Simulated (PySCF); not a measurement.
CH5BBrS (charge −1)

Input

```
{"job": {"kind": "sp", "xc": "PBE0", "basis": "ma-def2-TZVP", "d3": "d3bj", "grid": 2}, "charge": -1, "multiplicity": 1}
C     -1.273447     0.159167    -0.108873
S      0.215077     0.927857    -0.800730
B      1.494948    -0.332015    -0.092084
Br     3.374808     0.268790    -0.754731
H     -2.157175     0.737319    -0.421300
H     -1.387211    -0.878020    -0.466322
H     -1.237658     0.139761     0.993308
H      1.511404    -0.290890     1.133633
H      1.287807    -1.453451    -0.544054
```

Launched as:

```sh
OMP_NUM_THREADS=1 python redox_run.py task.json out
```

Geometry: PBE0-D3(BJ)/ma-def2-SVP.

These are results of DFT single point, gas phase, functional PBE0 (PySCF), not measurements.

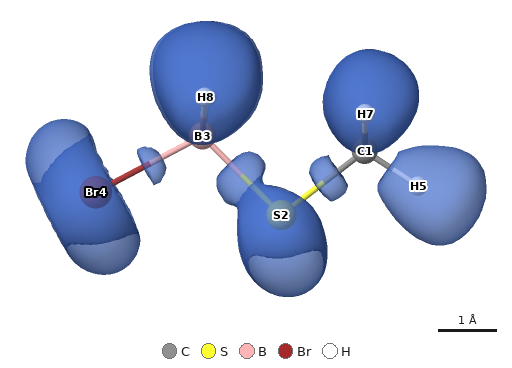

Figure 1. Isosurface of the ELF at 0.8 (blue), seen across its widest extent. Only the valence region is drawn (cores and ρ < 0.01 e/Å³ removed).

Question: Identify the bonds, lone pairs and shells in this picture.

Answer: The surface consists of one region between bonded B–Br atoms (shared pairs), one region between bonded C–S atoms (shared pairs), five regions around hydrogen nuclei, one region on S in which the atom's valence shell and bonds are merged and one ring or bowl of non-bonding electrons around Br.


C–S (1.81 Å): the ELF peaks at about 0.90 between the atoms; a shared electron pair. B–S (1.93 Å): the ELF peaks at about 0.95 between the atoms: a shared electron pair.

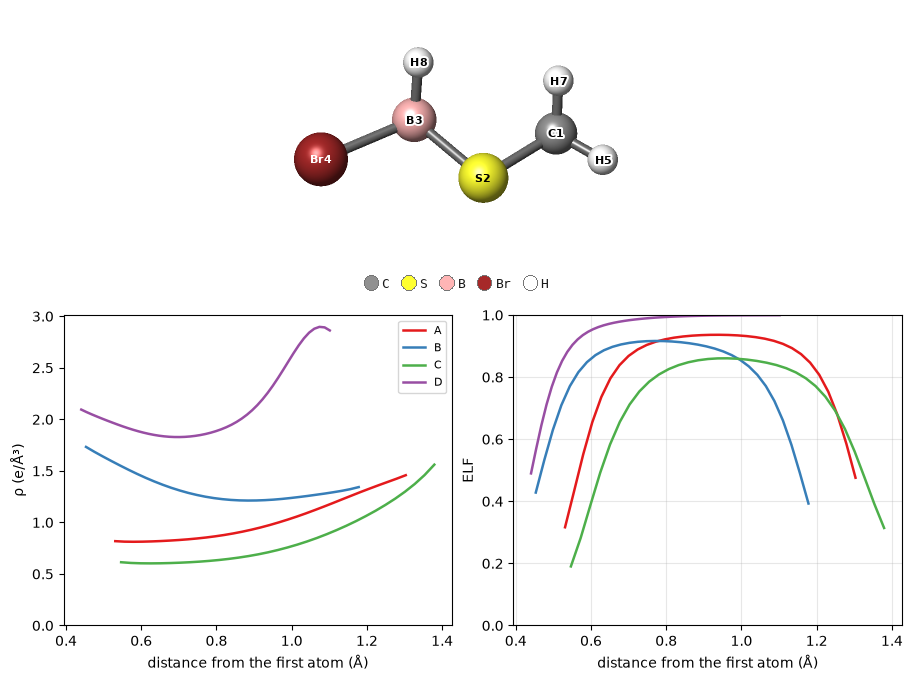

Figure 2. Electron density and electron localisation function along straight lines between neighbouring atoms. The curves leave out the atomic cores. The structure is drawn too.

Question: Which curve belongs to which contact (B–Br, B–S, C–H and C–S)? The first atom named is at distance zero.

Answer: Curve A: B–S (1.93 Å): the density is about 1 e/Å³ at the midpoint, with its minimum of 0.81 e/Å³ about 0.6 Å from B; the ELF peaks at about 0.95 between the atoms, as expected for a shared electron pair. Curve B: C–S (1.81 Å): ρ at the midpoint is about 1.2 e/Å³; the ELF peaks at about 0.90 between the atoms, as expected for localised, covalent bonding. Curve C: B–Br (2.08 Å): the density is about 0.82 e/Å³ at the midpoint, with its minimum of 0.6 e/Å³ about 0.6 Å from B; the ELF peaks at about 0.85 between the atoms, as expected for a shared but strongly polarised pair. Curve D: C–H (1.10 Å): ρ at the midpoint is about 1.9 e/Å³; the ELF climbs to about 1 towards the hydrogen, as it does in any bond to H (an ordinary covalent bond to hydrogen).

The PySCF run behind this (9 atoms in its input) took 16 s of wall time on one thread of Intel Xeon Platinum 8259CL, with a peak memory of 0.63 GiB. The host was shared, so the time is rough.
